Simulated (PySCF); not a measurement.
Geometry relaxation of BrCl (charge +1)

- system: BrCl (bromine chloride), charge +1, multiplicity 2
- method: HF/6-31G*, UHF (PySCF 2.14.0)

The atoms were displaced at random from an optimised geometry. The geometry is that of the parent species in another charge or spin state.

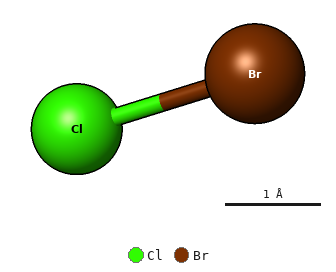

Fig. 1: The input geometry (ball-and-stick view, seen at a tilt).

**The input (run.py)**
```python
import numpy
from pyscf import gto, scf, symm
from pyscf.hessian import thermo
from pyscf.geomopt.geometric_solver import kernel as optimise

mol = gto.M(
    atom='Cl 0.012911 -0.000756 0.002135; Br -0.004155 0.008439 2.164961',
    basis='6-31g*',
    charge=1,
    max_memory=1860,
    verbose=3,
    spin=1,
)

mf = scf.UHF(mol)
mf.conv_tol = 1e-10
mf = mf.newton()
converged, mol_eq = optimise(mf, maxsteps=80)
print('converged:', converged)
print(mol_eq.tostring())

mf.reset(mol_eq)
mol = mol_eq
mf.kernel()
etot = mf.e_tot
print('E(%s) = %.9f' % ('HF', etot))
hess = mf.Hessian().kernel()
modes = thermo.harmonic_analysis(mol, hess)
print('frequencies (1/cm)', numpy.round(modes['freq_wavenumber'], 1))
symm.geom.TOLERANCE = 1e-3  # for the symmetry number
th = thermo.thermo(mf, modes['freq_au'], 298.15, 101325)
thermo.dump_thermo(mol, th)
```

Command:
```bash
OMP_NUM_THREADS=1 python run.py
```

**What the program printed**
```
#|     Arguments passed to driver run_optimizer():      |#
customengine              <pyscf.geomopt.geometric_solver.PySCFEngine object>
maxiter                   80
----------------------------------------------------------
Custom engine selected.
Bonds will be generated from interatomic distances less than 1.20 times sum of covalent radii
6 internal coordinates being used (instead of 6 Cartesians)
Internal coordinate system (atoms numbered from 1):
Distance 1-2
Translation-X 1-2
Translation-Y 1-2
Translation-Z 1-2
Rotation-A 1-2
Rotation-B 1-2
Rotation-C 1-2
<class 'geometric.internal.Distance'> : 1
<class 'geometric.internal.TranslationX'> : 1
<class 'geometric.internal.TranslationY'> : 1
<class 'geometric.internal.TranslationZ'> : 1
<class 'geometric.internal.RotationA'> : 1
<class 'geometric.internal.RotationB'> : 1
<class 'geometric.internal.RotationC'> : 1
> ===== Optimization Info: ====
> Job type: Energy minimization
> Maximum number of optimization cycles: 80
> Initial / maximum trust radius (Angstrom): 0.100 / 0.300
> Convergence Criteria:
> Will converge when all 5 criteria are reached:
>  |Delta-E| < 1.00e-06
>  RMS-Grad  < 3.00e-04
>  Max-Grad  < 4.50e-04
>  RMS-Disp  < 1.20e-03
>  Max-Disp  < 1.80e-03
> === End Optimization Info ===

Geometry optimization cycle 1
Cartesian coordinates (Angstrom)
 Atom        New coordinates             dX        dY        dZ
  Cl   0.012911  -0.000756   0.002135   -0.000000  0.000000  0.000000
  Br  -0.004155   0.008439   2.164961    0.000000  0.000000  0.000000

WARN: Mole.unit (angstrom) is changed to Bohr

WARN: HOMO -0.345445173447911 >= LUMO -0.345445173447911

converged SCF energy = -3031.156883518  <S^2> = 0.76780028  2S+1 = 2.0177218
--------------- SecondOrderUHF_Scanner gradients ---------------
         x                y                z
0 Cl     0.0002486286    -0.0001339587    -0.0315094576
1 Br    -0.0002486286     0.0001339587     0.0315094576
----------------------------------------------
cycle 1: E = -3031.15688352  dE = -3031.16  norm(grad) = 0.0445629
Step    0 : Gradient = 3.151e-02/3.151e-02 (rms/max) Energy = -3031.1568835180
Hessian Eigenvalues: 5.00000e-02 5.00000e-02 5.00000e-02 ... 5.00000e-02 5.00000e-02 2.10590e-01

Geometry optimization cycle 2
Cartesian coordinates (Angstrom)
 Atom        New coordinates             dX        dY        dZ
  Cl   0.012599  -0.000588   0.041724   -0.000312  0.000168  0.039589
  Br  -0.003843   0.008271   2.125372    0.000312 -0.000168 -0.039589
converged SCF energy = -3031.16026045393  <S^2> = 0.76131363  2S+1 = 2.0112818
--------------- SecondOrderUHF_Scanner gradients ---------------
         x                y                z
0 Cl     0.0000914355    -0.0000492646    -0.0115879011
1 Br    -0.0000914355     0.0000492646     0.0115879011
----------------------------------------------
cycle 2: E = -3031.16026045  dE = -0.00337694  norm(grad) = 0.0163884
Step    1 : Displace = 3.959e-02/3.959e-02 (rms/max) Trust = 1.000e-01 (=) Grad = 1.159e-02/1.159e-02 (rms/max) E (change) = -3031.1602604539 (-3.377e-03) Quality = 1.432
Hessian Eigenvalues: 5.00000e-02 5.00000e-02 5.00000e-02 ... 5.00000e-02 5.00000e-02 1.33144e-01

Geometry optimization cycle 3
Cartesian coordinates (Angstrom)
 Atom        New coordinates             dX        dY        dZ
  Cl   0.012417  -0.000490   0.064752   -0.000182  0.000098  0.023028
  Br  -0.003661   0.008173   2.102344    0.000182 -0.000098 -0.023028
converged SCF energy = -3031.16052537576  <S^2> = 0.76083095  2S+1 = 2.0108018
--------------- SecondOrderUHF_Scanner gradients ---------------
         x                y                z
0 Cl    -0.0000507809     0.0000273603     0.0064356165
1 Br     0.0000507809    -0.0000273603    -0.0064356165
----------------------------------------------
cycle 3: E = -3031.16052538  dE = -0.000264922  norm(grad) = 0.0091017
Step    2 : Displace = 2.303e-02/2.303e-02 (rms/max) Trust = 1.414e-01 (+) Grad = 6.436e-03/6.436e-03 (rms/max) E (change) = -3031.1605253758 (-2.649e-04) Quality = 0.525
Hessian Eigenvalues: 5.00000e-02 5.00000e-02 5.00000e-02 ... 5.00000e-02 5.00000e-02 2.07088e-01

Geometry optimization cycle 4
Cartesian coordinates (Angstrom)
 Atom        New coordinates             dX        dY        dZ
  Cl   0.012482  -0.000525   0.056529    0.000065 -0.000035 -0.008223
  Br  -0.003726   0.008208   2.110567   -0.000065  0.000035  0.008223
converged SCF energy = -3031.16061324538  <S^2> = 0.76088734  2S+1 = 2.0108579
--------------- SecondOrderUHF_Scanner gradients ---------------
         x                y                z
0 Cl     0.0000051431    -0.0000027711    -0.0006518067
1 Br    -0.0000051431     0.0000027711     0.0006518067
----------------------------------------------
cycle 4: E = -3031.16061325  dE = -8.78696e-05  norm(grad) = 0.000921831
Step    3 : Displace = 8.223e-03/8.223e-03 (rms/max) Trust = 1.414e-01 (=) Grad = 6.518e-04/6.518e-04 (rms/max) E (change) = -3031.1606132454 (-8.787e-05) Quality = 0.879
Hessian Eigenvalues: 5.00000e-02 5.00000e-02 5.00000e-02 ... 5.00000e-02 5.00000e-02 2.28062e-01

Geometry optimization cycle 5
Cartesian coordinates (Angstrom)
 Atom        New coordinates             dX        dY        dZ
  Cl   0.012476  -0.000522   0.057286   -0.000006  0.000003  0.000756
  Br  -0.003720   0.008205   2.109810    0.000006 -0.000003 -0.000756
converged SCF energy = -3031.16061422411  <S^2> = 0.76087799  2S+1 = 2.0108486
--------------- SecondOrderUHF_Scanner gradients ---------------
         x                y                z
0 Cl     0.0000002521    -0.0000001358    -0.0000319443
1 Br    -0.0000002521     0.0000001358     0.0000319443
----------------------------------------------
cycle 5: E = -3031.16061422  dE = -9.78727e-07  norm(grad) = 4.51779e-05
```

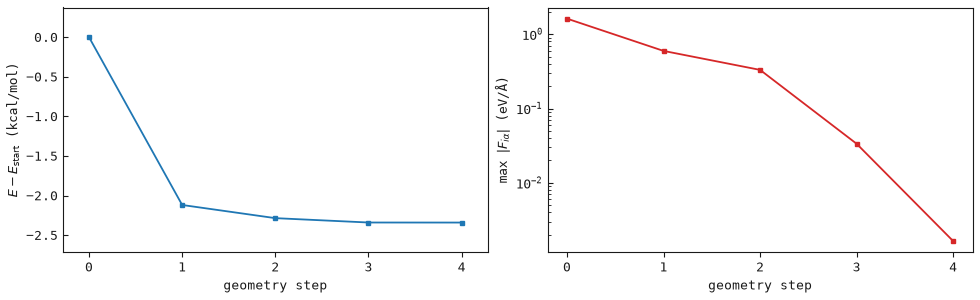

Fig. 2: Progress of the relaxation, step by step (steps are counted from 0).

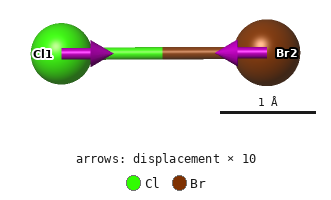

Fig. 3: The starting structure with the displacements as pink arrows, magnified 10 times (ball-and-stick view, seen at a tilt). The two geometries are laid on each other by the best rigid fit. Over 4 geometry steps the energy falls by 2.34 kcal/mol. The largest force component goes from 1.6 to 0.0016 eV/Å. The largest moves after the best rigid fit, 0.055 Å, are those of Cl1 and Br2. Largest moves by element: Cl 0.055 Å, Br 0.055 Å. Distances before and after: Cl1–Br2 2.163 → 2.053 Å. (Atoms are counted from 1 in the order of the input.)

```
Step    4 : Displace = 7.562e-04/7.562e-04 (rms/max) Trust = 2.000e-01 (+) Grad = 3.195e-05/3.195e-05 (rms/max) E (change) = -3031.1606142241 (-9.787e-07) Quality = 1.051
Hessian Eigenvalues: 5.00000e-02 5.00000e-02 5.00000e-02 ... 5.00000e-02 5.00000e-02 2.28062e-01
Converged! =D

converged: True
Cl          0.01247583       -0.00052153        0.05728556
Br         -0.00371983        0.00820453        2.10981044

WARN: HOMO -0.333294442098842 >= LUMO -0.333294442098842

converged SCF energy = -3031.16061422412  <S^2> = 0.76087792  2S+1 = 2.0108485
E(HF) = -3031.160614224
frequencies (1/cm) [484.3]
temperature 298.1500 [K]
pressure 101325.00 [Pa]
Rotational constants [GHz] inf 4.88487 4.88487
Symmetry number 1
Zero-point energy (ZPE) 0.00110 [Eh]   2896.848 [J/mol]
                           tot       elec      trans        rot        vib
Entropy [J/mol/K]       244.395      5.763    167.961     67.748      2.923
Cv [J/mol/K]             26.162      0.000     12.472      8.314      5.376
Cp [J/mol/K]             34.476      0.000     20.786      8.314      5.376
Internal energy [J/mol]                      3718.434   2478.956   3516.382
Internal energy [Eh]   -3031.15691  -3031.16061
Enthalpy [J/mol]                             6197.391   2478.956   3516.382
Enthalpy [Eh]          -3031.15597
Gibbs free energy [J/mol]                  -43880.323 -17719.988   2645.005
Gibbs free energy [Eh] -3031.18372
```

**Trajectory as extended XYZ (Å, eV, eV/Å), 5 frames, from step=0 to step=4**
```
2
Properties=species:S:1:pos:R:3:forces:R:3 step=0 energy=-82481.98073
Cl    0.0129   -0.0008    0.0021   -0.0128   0.0069   1.6203
Br   -0.0042    0.0084    2.1650    0.0128  -0.0069  -1.6203
2
Properties=species:S:1:pos:R:3:forces:R:3 step=1 energy=-82482.07262
Cl    0.0126   -0.0006    0.0417   -0.0047   0.0025   0.5959
Br   -0.0038    0.0083    2.1254    0.0047  -0.0025  -0.5959
2
Properties=species:S:1:pos:R:3:forces:R:3 step=2 energy=-82482.07983
Cl    0.0124   -0.0005    0.0648    0.0026  -0.0014  -0.3309
Br   -0.0037    0.0082    2.1023   -0.0026   0.0014   0.3309
2
Properties=species:S:1:pos:R:3:forces:R:3 step=3 energy=-82482.08222
Cl    0.0125   -0.0005    0.0565   -0.0003   0.0001   0.0335
Br   -0.0037    0.0082    2.1106    0.0003  -0.0001  -0.0335
2
Properties=species:S:1:pos:R:3:forces:R:3 step=4 energy=-82482.08225
Cl    0.0125   -0.0005    0.0573    0.0000   0.0000   0.0016
Br   -0.0037    0.0082    2.1098    0.0000   0.0000  -0.0016
```

**Results in brief**

- outcome: converged
- total energy: −3031.160614 hartree
- basis functions: 50
- ⟨S²⟩: 0.761
- zero-point energy: 0.001103 hartree
- wavenumbers, lowest and highest: 484 cm⁻¹
- hardware: 1 thread of Arm Neoverse V1, 24 GiB of memory available, shared host
- wall time: 40 s
- peak memory: 0.14 GiB
